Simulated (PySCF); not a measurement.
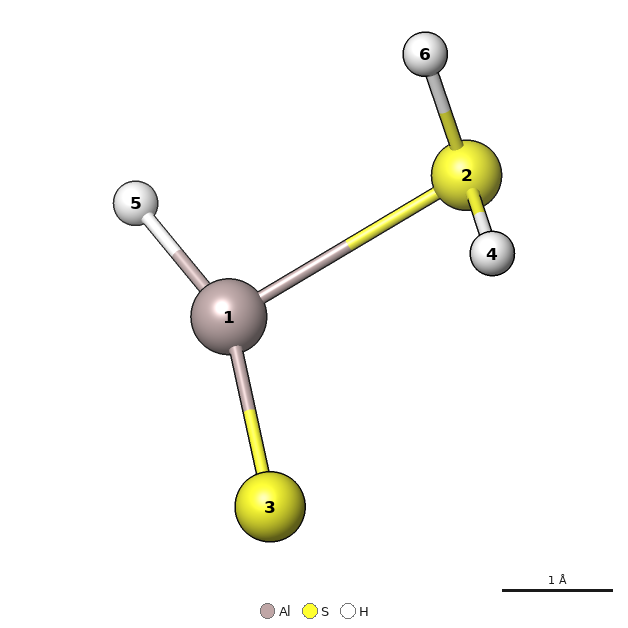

The geometry was computed by an optimisation with PBE0-D4/def2-TZVP. No frequency run is at hand to confirm it as a minimum.

Give the bond lengths.

```csv
bond,length (Å)
Al1–S2,2.544
Al1–S3,2.026
Al1–H5,1.577
S2–H4,1.345
S2–H6,1.347
```

Timing: the PBE0-D4/def2-TZVP run behind this (6 atoms in its input) needed 66 s on 4 threads of AMD EPYC 9R45. The host was shared with other jobs, which can slow a run.
